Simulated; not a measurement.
# 6 CH3CN in a periodic box: molecular dynamics

Purpose: to see how the packed molecules move, order and perhaps react. The start is relaxed first. Runs: 300 steps of 0.5 fs under a Langevin thermostat at 250 K; 400 steps of 0.5 fs under a Langevin thermostat and barostat at 250 K and 5 GPa. The molecules were packed at random to 0.871 g/cm³.

Program: an electronic-structure code. Level of theory: DFT PBE+D3(BJ), plane waves, PAW, scalar-relativistic, no spin polarisation. These are calculated values, not measurements.

## (1) The structure to begin with

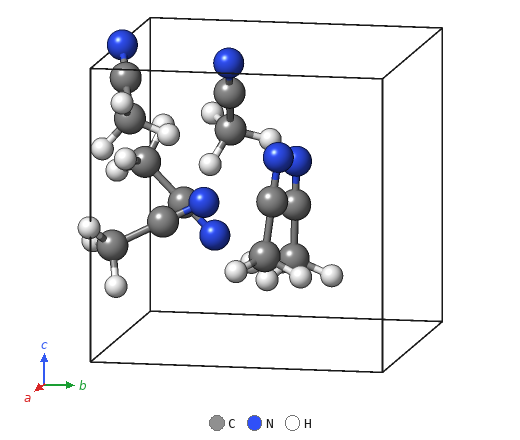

Start, viewed slightly off an axis; carbon grey, nitrogen blue, hydrogen white. Each atom of the cell is drawn once.

The coordinates stand in the first input below.

## (2) Relaxing the start

File input.yaml:

```yaml
crystal:
  lattice:
    - [7.773877, 0.0, 0.0]
    - [0.0, 7.773877, 0.0]
    - [0.0, 0.0, 7.773877]
  atoms:
    - { symbol: C, position: [0.2425557, 0.0160029, 0.535313] }
    - { symbol: C, position: [0.2463086, 0.1488248, 0.4024404] }
    - { symbol: "N", position: [0.2493359, 0.2559633, 0.295261] }
    - { symbol: H, position: [0.1696692, -0.095266, 0.4903282] }
    - { symbol: H, position: [0.3732264, -0.0249787, 0.5663379] }
    - { symbol: H, position: [0.181878, 0.0658441, 0.6517215] }
    - { symbol: C, position: [0.9170989, 0.1021219, 0.8032054] }
    - { symbol: C, position: [0.7727667, 0.058174, 0.9152218] }
    - { symbol: "N", position: [0.6563436, 0.0227242, 1.0055778] }
    - { symbol: H, position: [0.9264322, 0.0096624, 0.6979393] }
    - { symbol: H, position: [0.8990216, 0.230497, 0.749262] }
    - { symbol: H, position: [1.0371272, 0.1000915, 0.8760474] }
    - { symbol: C, position: [0.9421965, 0.5687374, 0.3544211] }
    - { symbol: C, position: [0.9364981, 0.5934146, 0.5406185] }
    - { symbol: "N", position: [0.9319016, 0.61332, 0.6908113] }
    - { symbol: H, position: [0.9480133, 0.6930483, 0.2893841] }
    - { symbol: H, position: [1.0555555, 0.493785, 0.3190842] }
    - { symbol: H, position: [0.8274141, 0.5003522, 0.3112318] }
    - { symbol: C, position: [0.5190369, 0.5813788, 0.2734548] }
    - { symbol: C, position: [0.5361692, 0.5900882, 0.4603813] }
    - { symbol: "N", position: [0.5499887, 0.5971135, 0.6111623] }
    - { symbol: H, position: [0.515285, 0.7108432, 0.2192169] }
    - { symbol: H, position: [0.6280167, 0.5122388, 0.2181383] }
    - { symbol: H, position: [0.4005997, 0.5143393, 0.2388838] }
    - { symbol: C, position: [0.8520172, 0.0286086, 0.356317] }
    - { symbol: C, position: [0.798626, 0.1911446, 0.4340493] }
    - { symbol: "N", position: [0.7555589, 0.3222515, 0.4967506] }
    - { symbol: H, position: [0.8992913, 0.0506511, 0.2259478] }
    - { symbol: H, position: [0.9545163, -0.029929, 0.4323705] }
    - { symbol: H, position: [0.7434102, -0.0602159, 0.3506991] }
    - { symbol: C, position: [0.3739283, 0.3356916, 0.6792887] }
    - { symbol: C, position: [0.4901771, 0.355884, 0.8255397] }
    - { symbol: "N", position: [0.5839472, 0.3721719, 0.9435105] }
    - { symbol: H, position: [0.3223081, 0.4605451, 0.641029] }
    - { symbol: H, position: [0.4426376, 0.2797759, 0.5703423] }
    - { symbol: H, position: [0.2672082, 0.2511849, 0.7137312] }
basis:
  ecutwfc: 420.0
kpoints:
  mp_grid: { grid: [1, 1, 1] }
hamiltonian:
  xc: pbe
  dispersion: d3bj
scf:
  occupations: { method: fermi_dirac, width: 0.02 }
  lower_state_search: "off"
relax:
  f_tol: 0.3
  max_steps: 15
  adjacent_minimum: "off"
output:
  write_density: true
  write_potential: true
  elf: true
  volumetric_format: npy
```

Launch:

```
$ dft run input.yaml --threads 1 --pin off --max-ram 3072MiB --backend cpu --events-out ev --progress --plain --runs-dir out
```

What it wrote, shortened:

```text
Warning: RAYON_NUM_THREADS=1 ignored (pool sized by the plan → 1); use --threads N
[...]
Pseudopotentials: kind: paw
Pseudopotential: C, paw, valence charge 4, recommended cutoff 420 eV (normal), C.paw
Pseudopotential: N, paw, valence charge 5, recommended cutoff 420 eV (normal), N.paw
Pseudopotential: H, paw, valence charge 1, recommended cutoff 420 eV (normal), H.paw
Functional definition: PBE
[...]
Crystal: 36 atoms, lattice volume = 469.800 Å³
Basis set: ecut = 420 eV, 9093 PW (Γ), exchange–correlation on 108×108×108 points (8 copies of the dense FFT grid, shifted against one another)
Bands: 84, of which v1, the nominal top of the filled ones, is band 48 counted from 1 (47 counted from 0)
Symmetry: 1 space group operations
[...]
relax step   5: F+E_penalty+E_count = -5601.51910721 eV  Δ(F+E_penalty+E_count) = -2.925e-1 eV  max|allowed force component| = 3.684e-1 eV/Å  Δτ_max = 0.2000 Å  (7 SCF iters, dr2 threshold 1.00e-4 eV, accepted)
[...]
relax step   7: F+E_penalty+E_count = -5601.92790503 eV  Δ(F+E_penalty+E_count) = -1.876e-1 eV  max|allowed force component| = 3.773e-1 eV/Å  Δτ_max = 0.2000 Å  (7 SCF iters, dr2 threshold 1.00e-4 eV, accepted)
[...]
relax step   8: F+E_penalty+E_count = -5602.05873957 eV  Δ(F+E_penalty+E_count) = -1.308e-1 eV  max|allowed force component| = 4.663e-1 eV/Å  Δτ_max = 0.1902 Å  (10 SCF iters, accepted)
[...]
relax step   9: F+E_penalty+E_count = -5602.15025474 eV  Δ(F+E_penalty+E_count) = -9.152e-2 eV  max|allowed force component| = 6.605e-1 eV/Å  Δτ_max = 0.1956 Å  (7 SCF iters, dr2 threshold 9.07e-5 eV, accepted)
[...]
```

## (3) The log goes on: start relaxed

Output, continued:

```text
relax step  10: F+E_penalty+E_count = -5602.21958134 eV  Δ(F+E_penalty+E_count) = -6.933e-2 eV  max|allowed force component| = 6.104e-1 eV/Å  Δτ_max = 0.1927 Å  (7 SCF iters, dr2 threshold 1.00e-4 eV, accepted)
preconditioner: auto → Resta (q_TF=auto, 2.094 Å⁻¹)  ε∞=2.4  [insulator: Δε(μ)=6.449 eV  Ē_g=14.364 eV  σ=0.020 eV  W_gap=1.00  n_scr=80 (ndim 8)  ℏωp=16.8 eV  f_vac=0.241  D(μ)=0.00/eV (n_scr^D=0)  ε∞_Penn≈2.4]
relax step  11: F+E_penalty+E_count = -5602.27557682 eV  Δ(F+E_penalty+E_count) = -5.600e-2 eV  max|allowed force component| = 4.667e-1 eV/Å  Δτ_max = 0.1909 Å  (7 SCF iters, dr2 threshold 1.00e-4 eV, accepted)
preconditioner: auto → Resta (q_TF=auto, 2.094 Å⁻¹)  ε∞=2.4  [insulator: Δε(μ)=6.511 eV  Ē_g=14.372 eV  σ=0.020 eV  W_gap=1.00  n_scr=80 (ndim 8)  ℏωp=16.8 eV  f_vac=0.242  D(μ)=0.00/eV (n_scr^D=0)  ε∞_Penn≈2.4]
relax step  12: F+E_penalty+E_count = -5602.33620095 eV  Δ(F+E_penalty+E_count) = -6.062e-2 eV  max|allowed force component| = 2.664e-1 eV/Å  Δτ_max = 0.1951 Å  (7 SCF iters, dr2 threshold 1.00e-4 eV, accepted)
preconditioner: auto → Resta (q_TF=auto, 2.094 Å⁻¹)  ε∞=2.4  [insulator: Δε(μ)=6.524 eV  Ē_g=14.346 eV  σ=0.020 eV  W_gap=1.00  n_scr=80 (ndim 8)  ℏωp=16.8 eV  f_vac=0.238  D(μ)=0.00/eV (n_scr^D=0)  ε∞_Penn≈2.4]
relax step  13: F+E_penalty+E_count = -5602.33620610 eV  Δ(F+E_penalty+E_count) = -5.149e-6 eV  max|allowed force component| = 2.670e-1 eV/Å  Δτ_max = 0.0000 Å  (4 SCF iters, accepted)
preconditioner: auto → Resta (q_TF=auto, 2.094 Å⁻¹)  ε∞=2.4  [insulator: Δε(μ)=6.564 eV  Ē_g=14.375 eV  σ=0.020 eV  W_gap=1.00  n_scr=80 (ndim 8)  ℏωp=16.8 eV  f_vac=0.238  D(μ)=0.00/eV (n_scr^D=0)  ε∞_Penn≈2.4]
relax step  14: F+E_penalty+E_count = -5602.38482386 eV  Δ(F+E_penalty+E_count) = -4.862e-2 eV  max|allowed force component| = 2.289e-1 eV/Å  Δτ_max = 0.1906 Å  (10 SCF iters, accepted)
NSCF: frozen V_eff on 1 k-points
the band table was solved once a step of the walk had ended and its energy, with any forces and stress, was formed, with the checks that follow a solve (533 applications of the Hamiltonian). They found nothing against the state; the energy, forces and stress were not computed again (output.eigenvalues in the input reference)
WARN: The input density's exchange-correlation potential varies sharply where the density is thin. Do not read a vacuum level from v_tot or v_xc, or from such a field of the output density. On a cell that repeats whose density bears no net charge and no dipole along the vacuum's axis use v_es (v_loc + v_h of the components); under efield.dipole_correction with no amplitude use v_es + v_field, which holds any external_charges[].barrier, or the levels of the report's work_function block, which leave it out; under a non-zero efield.amplitude the vacuum is tilted and has no level; on a cell that repeats and bears such a dipole with no correction it is tilted too, and efield.dipole_correction with no amplitude gives each side of its ramp a level where efield: is served; in a cell that repeats whose density bears a net charge (total_charge, or a fill off its count) it is curved and has none; of a slab under crystal.periodic whose density bears no net charge use v_es, which has a level on each side, short of where the two are joined; of another it falls or rises all the way out and has none; of a slab beside external_charges read slab_vacuum_level instead, which it has where they leave it neutral. The grid or the basis barely resolves most such structure, and the values can differ between equally converged runs; as a rule a tighter scf.convergence.dr2_threshold does not remove it. Where the density itself ripples (under the LDA too) a higher basis.ecutwfc lessens it. The files hold the spikes' plane waves up to the density's cutoff. Files: v_tot and the like, and their columns of v_z.tsv (output.write_potential); v_xc and the like, and their columns of v_comp_z.tsv (output.write_potential_components); where files of the output density stand in their place, no point of their own thin density is over the threshold below, and this is of outcome.potential() and, of a run that writes arrays (npy), the arrays of these names. Measured: with its Gaussian average of σ = 0.25 Å subtracted twice, the exchange-correlation potential is over 0.1 eV at 1006 of the grid points where the equally averaged density (valence and model cores) is under 1e-3 e/Å³, and 1.88 eV at the most among them, at an averaged density of 4.9e-4 e/Å³. See output.write_potential in the manual, Limitations
Free energy (F): -5602.384824 eV
Harris-Foulkes:  -5602.384824 eV  (|F-HF|=4.05e-9)
Internal energy: -5602.384824 eV  (E = F + TS)
E sigma→0 (E₀):  -5602.384824 eV
Fermi energy:    -0.155974 eV
--- Per-component energies (eV) ---
  E_band       = -804.577341
  E_kinetic    = 2082.546348
  E_local      = -6070.068261  (includes V_loc(G=0)·N_el)
  E_nonlocal   = 647.424372
  E_hartree    = 2049.462461
  E_xc         = -1080.200471
  E_vxc        = -1353.532756  (∫ρ·V_xc dr)
  E_paw        = -1966.548098  (= ΣΔE_a)
  E_vpaw       = -209.848003  (= ΣTr[D̂ρ^β])
  E_aug_tail   = -0.023697  (compensation charges beyond the density's cutoff)
  E_ewald      = -1263.155532
  E_disp       = -1.821946  (pairwise vdW)
  E_smearing   = -0.000000  (= −TS)
  E_closure    = -0.000000  (closes the sum)
  Σ components = -5602.384824   (vs F -5602.384824, Δ=0.00e0)
--- Forces (eV/Å), atoms counted from 1 ---
  atom   1  C     -0.12142556     0.00350411     0.12795050
  atom   2  C     -0.06054744     0.05313930    -0.15090098
  atom   3  N      0.03907145    -0.10253349     0.22891140
  atom   4  H      0.07260256     0.13379148    -0.01161853
  atom   5  H     -0.05099215    -0.01235815     0.02042345
  atom   6  H      0.10349627    -0.07775648    -0.14107852
  atom   7  C      0.02817295     0.01243268    -0.00188690
  atom   8  C     -0.01089913    -0.02099455    -0.02739485
  atom   9  N      0.02110666     0.00248586    -0.00441133
  atom  10  H     -0.02971400     0.02951208     0.00278179
  atom  11  H     -0.00651629    -0.04397794     0.00860740
  atom  12  H     -0.02104835    -0.02149109    -0.02607643
  atom  13  C     -0.00769006     0.01854047     0.02500984
  atom  14  C      0.10603018     0.11481065     0.12688161
  atom  15  N     -0.11652393    -0.10290340    -0.19701333
  atom  16  H      0.00818124    -0.02019091     0.02366841
  atom  17  H     -0.02917012     0.01955853     0.00803968
  atom  18  H      0.04831346     0.02278187    -0.02542145
  atom  19  C     -0.02158813    -0.01681766    -0.01216396
[...]
  atom  20  C      0.07592258     0.11190702     0.11672645
  atom  21  N     -0.09296775    -0.10869883    -0.17333461
  atom  22  H      0.01975822    -0.04160285     0.05114667
  atom  23  H     -0.01959793     0.01111605     0.03200039
  atom  24  H      0.04877227     0.04795437    -0.00362891
  atom  25  C     -0.00381452    -0.04502526    -0.02560987
  atom  26  C     -0.08230588     0.05090988     0.03229153
  atom  27  N      0.06557794    -0.08853091    -0.02366959
  atom  28  H     -0.02456981    -0.01737307     0.00745991
  atom  29  H      0.00235265     0.05260147    -0.04836645
  atom  30  H      0.01953351     0.04030101     0.05680644
  atom  31  C     -0.03226058     0.03200248     0.01308163
  atom  32  C      0.17254212    -0.02103125     0.08545283
  atom  33  N     -0.20790347     0.00152403    -0.09129716
  atom  34  H      0.05194410    -0.08614581     0.00331112
  atom  35  H     -0.00422136     0.01582883     0.03138348
  atom  36  H      0.06035915     0.05264568    -0.03806619
  max |Σ_I F_I| component: 8.38e-5 eV/Å
--- Band table (eV) ---
  k-point 0: bands = ["-18.5582", "-18.4202", "-18.3930", "-18.2730", "-18.2366", "-18.1005", "-14.9693", "-14.8082", "-14.7303", "-14.7263", "-14.6467", "-14.5410", "-8.4075", "-8.3547", "-8.2283", "-8.1712", "-8.1298", "-7.9768", "-7.4040", "-7.3182", "-7.1515", "-7.0830", "-6.8575", "-6.8276", "-6.7325", "-6.6274", "-6.5608", "-6.4723", "-6.4083", "-6.2793", "-4.8031", "-4.6991", "-4.6235", "-4.4999", "-4.4296", "-4.3143", "-4.2717", "-4.1579", "-3.9987", "-3.9316", "-3.7961", "-3.7669", "-3.7262", "-3.6784", "-3.6184", "-3.5968", "-3.5382", "-3.4441", "3.1320", "3.3333", "3.3854", "3.5580", "3.6655", "3.8170", "3.8853", "3.9337", "3.9715", "4.0842", "4.2144", "4.2939", "4.3636", "5.2434", "5.3255", "5.4853", "5.7385", "5.8714", "6.3347", "6.4938", "6.6663", "6.8563", "7.0225", "7.1653", "7.3830", "7.4784", "7.5240", "7.5978", "7.8210", "7.9531", "8.1909", "8.4275", "8.5094", "8.5882", "8.7941", "8.9283"]
--- Relaxed structure (14 steps of the walk, 14 accepted, 0 SCFs on fresh bases) ---
  F+E_penalty+E_count = -5602.38482386 eV   max|allowed force component| = 2.289e-1 eV/Å
  atoms:
    - { symbol: C, position: [0.28628590792409353, 0.04882419729357923, 0.5627994993934214] }
    - { symbol: C, position: [0.26179312241550534, 0.1348978386818292, 0.3994333557215346] }
    - { symbol: N, position: [0.23691150500241254, 0.2024867529552687, 0.2679542036121082] }
    - { symbol: H, position: [0.226329410227623, -0.07998682063592351, 0.5615009717729729] }
    - { symbol: H, position: [0.42396542622551403, 0.03370779211954144, 0.5892994351320717] }
    - { symbol: H, position: [0.2268343266374648, 0.12467798296405445, 0.667134484478076] }
    - { symbol: C, position: [0.838210725339385, -0.006807534919536066, 0.8192426893445469] }
    - { symbol: C, position: [0.6741676352600984, -0.046412358375150314, 0.8983259787376253] }
    - { symbol: N, position: [0.5438575359892777, -0.07783183226242603, 0.9646263478329383] }
    - { symbol: H, position: [0.8911180718205024, -0.122135435144137, 0.7568550911257038] }
    - { symbol: H, position: [0.8209654461184783, 0.09632837376173708, 0.7242188699571496] }
    - { symbol: H, position: [0.928767272086795, 0.0399745749818759, 0.9172005906351244] }
    - { symbol: C, position: [0.9523303889797655, 0.5267895146987933, 0.30664714984845626] }
    - { symbol: C, position: [1.0317986950108577, 0.6015222779205324, 0.45747297974892365] }
    - { symbol: N, position: [1.096577097546057, 0.6628362986251192, 0.5779124989115355] }
    - { symbol: H, position: [0.9290685967486176, 0.6247944336443969, 0.20768388342589422] }
    - { symbol: H, position: [1.0361877974635763, 0.4268949239092899, 0.2520521613623619] }
    - { symbol: H, position: [0.8290943457851342, 0.4682022227076317, 0.34283503473184845] }
    - { symbol: C, position: [0.45334035822643826, 0.608185896608953, 0.26313997890630536] }
    - { symbol: C, position: [0.5353244750354655, 0.6841270161920773, 0.41196341472936354] }
    - { symbol: N, position: [0.6039273946941853, 0.7472745738227976, 0.5290925716561696] }
    - { symbol: H, position: [0.39432639573305295, 0.7093673617335576, 0.18375622068798295] }
    - { symbol: H, position: [0.5507289187848171, 0.5423629914722015, 0.18476314700871346] }
    - { symbol: H, position: [0.3573082519090903, 0.5123490045796574, 0.30238356870677485] }
    - { symbol: C, position: [0.8342794826044192, 0.012161227947137344, 0.31274416105021524] }
    - { symbol: C, position: [0.7294408115031711, 0.14458190787171304, 0.389658912073591] }
    - { symbol: N, position: [0.647369021855875, 0.2526565654217322, 0.45261661496239924] }
    - { symbol: H, position: [0.9545707412108438, 0.06868364493729816, 0.2642097981894694] }
    - { symbol: H, position: [0.8628781674499029, -0.08694881626170564, 0.4092681212345874] }
    - { symbol: H, position: [0.7629154760588636, -0.04795495655032825, 0.2065668638827044] }
    - { symbol: C, position: [0.44643475485043743, 0.4386369494525283, 0.8079361623512495] }
    - { symbol: C, position: [0.6167802508271041, 0.42943774210012414, 0.8833101035157029] }
    - { symbol: N, position: [0.7522933324597404, 0.4200316032335326, 0.9464433420677462] }
    - { symbol: H, position: [0.40052786588978795, 0.5724842600827136, 0.8048573835440278] }
    - { symbol: H, position: [0.4527704511638297, 0.3903043847293912, 0.6753432308046013] }
    - { symbol: H, position: [0.3565862431618174, 0.35958043970014153, 0.8837709788561007] }
```

Run time: 17 s. Hardware: 1 thread of AMD EPYC 9R45 (Zen 5), shared host; peak memory 0.54 GiB.

The steps of the relaxation:

```csv
step,energy from step 1 (eV/cell),largest force component (eV/Å)
1,0.0000,2.7986
2,-0.8274,0.8190
3,-1.3606,0.6700
4,-1.7319,0.4746
5,-2.0244,0.3684
6,-2.2456,0.5844
7,-2.4332,0.3773
8,-2.5640,0.4663
9,-2.6555,0.6605
10,-2.7249,0.6104
11,-2.7809,0.4667
12,-2.8415,0.2664
13,-2.8415,0.2670
14,-2.8901,0.2289
```

Step 1 is the start. Step 13 solves the same geometry again.

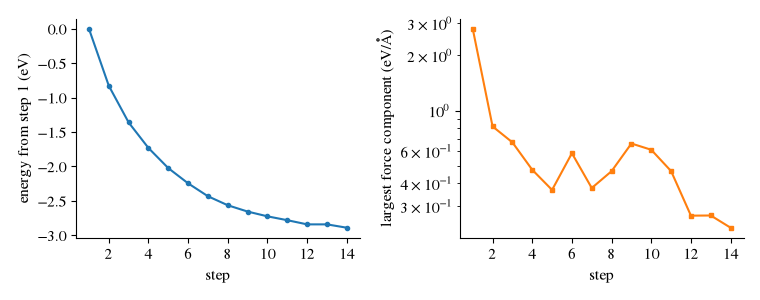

How energy and force went from step to step.

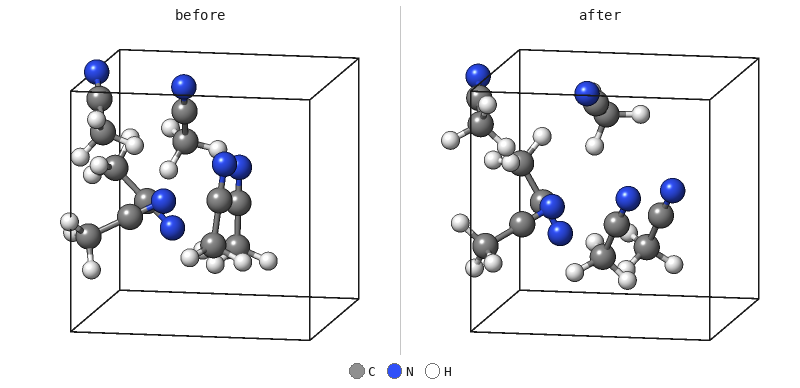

The structure before (left) and after (right), drawn at the same scale. Each atom of the cell is drawn once.

Largest move: H36, 1.71 Å.

## (4) Run 1

300 steps of 0.5 fs under a Langevin thermostat at 250 K, from the relaxed start.

File input.yaml:

```yaml
crystal:
  lattice:
    - [7.773877, 0.0, 0.0]
    - [0.0, 7.773877, 0.0]
    - [0.0, 0.0, 7.773877]
  atoms:
    - { symbol: C, position: [0.28628591, 0.0488242, 0.5627995] }
    - { symbol: C, position: [0.26179312, 0.13489784, 0.39943336] }
    - { symbol: "N", position: [0.23691151, 0.20248675, 0.2679542] }
    - { symbol: H, position: [0.22632941, -0.07998682, 0.56150097] }
    - { symbol: H, position: [0.42396543, 0.03370779, 0.58929944] }
    - { symbol: H, position: [0.22683433, 0.12467798, 0.66713448] }
    - { symbol: C, position: [0.83821073, -0.00680753, 0.81924269] }
    - { symbol: C, position: [0.67416764, -0.04641236, 0.89832598] }
    - { symbol: "N", position: [0.54385754, -0.07783183, 0.96462635] }
    - { symbol: H, position: [0.89111807, -0.12213544, 0.75685509] }
    - { symbol: H, position: [0.82096545, 0.09632837, 0.72421887] }
    - { symbol: H, position: [0.92876727, 0.03997457, 0.91720059] }
    - { symbol: C, position: [0.95233039, 0.52678951, 0.30664715] }
    - { symbol: C, position: [1.0317987, 0.60152228, 0.45747298] }
    - { symbol: "N", position: [1.0965771, 0.6628363, 0.5779125] }
    - { symbol: H, position: [0.9290686, 0.62479443, 0.20768388] }
    - { symbol: H, position: [1.0361878, 0.42689492, 0.25205216] }
    - { symbol: H, position: [0.82909435, 0.46820222, 0.34283503] }
    - { symbol: C, position: [0.45334036, 0.6081859, 0.26313998] }
    - { symbol: C, position: [0.53532448, 0.68412702, 0.41196341] }
    - { symbol: "N", position: [0.60392739, 0.74727457, 0.52909257] }
    - { symbol: H, position: [0.3943264, 0.70936736, 0.18375622] }
    - { symbol: H, position: [0.55072892, 0.54236299, 0.18476315] }
    - { symbol: H, position: [0.35730825, 0.512349, 0.30238357] }
    - { symbol: C, position: [0.83427948, 0.01216123, 0.31274416] }
    - { symbol: C, position: [0.72944081, 0.14458191, 0.38965891] }
    - { symbol: "N", position: [0.64736902, 0.25265657, 0.45261661] }
    - { symbol: H, position: [0.95457074, 0.06868364, 0.2642098] }
    - { symbol: H, position: [0.86287817, -0.08694882, 0.40926812] }
    - { symbol: H, position: [0.76291548, -0.04795496, 0.20656686] }
    - { symbol: C, position: [0.44643475, 0.43863695, 0.80793616] }
    - { symbol: C, position: [0.61678025, 0.42943774, 0.8833101] }
    - { symbol: "N", position: [0.75229333, 0.4200316, 0.94644334] }
    - { symbol: H, position: [0.40052787, 0.57248426, 0.80485738] }
    - { symbol: H, position: [0.45277045, 0.39030438, 0.67534323] }
    - { symbol: H, position: [0.35658624, 0.35958044, 0.88377098] }
basis:
  ecutwfc: 420.0
kpoints:
  mp_grid: { grid: [1, 1, 1] }
hamiltonian:
  xc: pbe
  dispersion: d3bj
scf:
  occupations: { method: fermi_dirac, width: 0.02 }
  lower_state_search: "off"
md:
  timestep: 0.5
  n_steps: 300
  ensemble: nvt_langevin
  temperature: 250.0
  initial_velocities: maxwell_boltzmann
  seed: 472741
  friction: 0.02
```

Launch:

```
$ dft run input.yaml --threads 1 --pin off --max-ram 3072MiB --backend cpu --events-out ev --progress --plain --runs-dir out
```

What it wrote, shortened:

```text
Warning: md: disabling space-group detection — thermal motion breaks the input geometry's symmetry, so no spatial operation reduces the k-mesh or symmetrises the density; time reversal is kept, so that k and −k are solved as one point where they differ and the mesh holds both, and exact [...]
Warning: RAYON_NUM_THREADS=1 ignored (pool sized by the plan → 1); use --threads N
[...]
[... 3 set-up lines as earlier in the session ...]
[...]
Bands: 84, of which v1, the nominal top of the filled ones, is band 48 counted from 1 (47 counted from 0)
[... 1 set-up line as earlier in the session ...]
k-points: 1
[...]
SCF iter   1: F=—  HF=-5602.370114 eV  |F-HF|=—  |Δ(HF+E_count)|=         —  Δρ=2.89e-3  dr2=6.56e-2  ethr=1.77e-3  ⟨swp⟩=6.0  Hψ=383  notcnv=0  defer=10
[...]
md step     0: t =     0.00 fs  T =   243.1 K  F+E_penalty+E_count = -5602.38482387 eV  E_kin = 1.131025 eV  (10 SCF iters)
[...]
md step     4: t =     2.00 fs  T =   192.5 K  F+E_penalty+E_count = -5602.09806662 eV  E_kin = 0.895736 eV  (8 SCF iters)
md step     5: t =     2.50 fs  T =   178.2 K  F+E_penalty+E_count = -5602.01789544 eV  E_kin = 0.829103 eV  (6 SCF iters)
```

(Continued in part 2 of 3.)
